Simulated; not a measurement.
**Run report: C3F6 (charge +1), single-point calculation**

- system: C3F6, charge +1, multiplicity 2
- method: B3LYP/def2-SVP, UKS

The geometry was optimised with r2SCAN/def2-SVP.

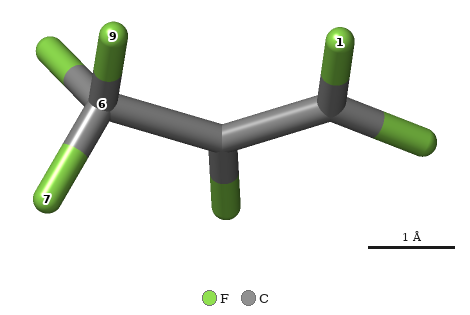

The input geometry (stick view, seen at a tilt; atoms are numbered from 1 in the order of the input). Bond lengths as drawn: C–C 1.43 to 1.54 Å and C–F 1.26 to 1.32 Å.

### Input file
```yaml
crystal:
  periodic: [false, false, false]
  atoms:
    - symbol: F
      position_ang: [2.021615, -0.268791, 0.573478]
    - symbol: C
      position_ang: [1.377623, -0.085154, -0.491727]
    - symbol: F
      position_ang: [2.041237, -0.033679, -1.562456]
    - symbol: C
      position_ang: [-0.044509, 0.062326, -0.518596]
    - symbol: F
      position_ang: [-0.564260, 0.243058, -1.671775]
    - symbol: C
      position_ang: [-1.010780, 0.026616, 0.683876]
    - symbol: F
      position_ang: [-1.856790, -0.962991, 0.478837]
    - symbol: F
      position_ang: [-1.642783, 1.182727, 0.714569]
    - symbol: F
      position_ang: [-0.321362, -0.164113, 1.793783]
basis:
  gaussian: {orbitals: def2-SVP}
total_charge: 1
magnetization: {spin_polarized: true, initial_magnetization: 1}
hamiltonian: {xc: {name: B3LYP}}
```

Hardware: 8 threads of Arm Neoverse V2, 24 GiB of memory available, shared host.

Command:
```bash
dft run in.yaml --threads 8 --pin off --max-ram 17400MiB --events-out events.jsonl --progress --plain --runs-dir runs
```

### What the program printed
```
Functional definition: B3LYP
  name "B3LYP"
  parameter a0 = 0.2
  parameter ax = 0.72
  parameter ac = 0.81
  exchange = (1 - a0 - ax)*slater_x + ax*b88_x + a0*exact_x
  correlation = (1 - ac)*vwn_rpa_c + ac*lyp_c
1215 factors; integrals over basis functions are off by at most 1.6e-3 eV
mean field evaluation 1: about -19379.2176 eV, gradient 4.6e1 eV
mean field evaluation 2: about -19371.3620 eV, gradient 7.0e1 eV
mean field evaluation 4: about -19385.1266 eV, gradient 2.6e0 eV
mean field evaluation 8: about -19385.4455 eV, gradient 4.3e-1 eV
mean field evaluation 16: about -19385.4461 eV, gradient 3.7e-4 eV
mean field -19385.44611210 eV, -712.4020046925 hartree, gradient 1.2e-5 eV, S^2 0.751710; 0 other end points of the search recorded, 0 dependent functions left out
reference -19385.44625817 eV, -712.4020100603 hartree; 36, 35 occupied and 90, 91 virtual orbitals, 1215 factors
Total energy: -19385.44625817 eV, -712.4020100603 hartree
```

### Results in brief

- outcome: converged
- total energy: −712.402010 hartree
- basis functions: 126
- ⟨S²⟩: 0.752
- SCF solution under orbital rotations: stable
- wall time: 1.2 s (CPU time 8.5 s)
- peak memory: 0.43 GiB
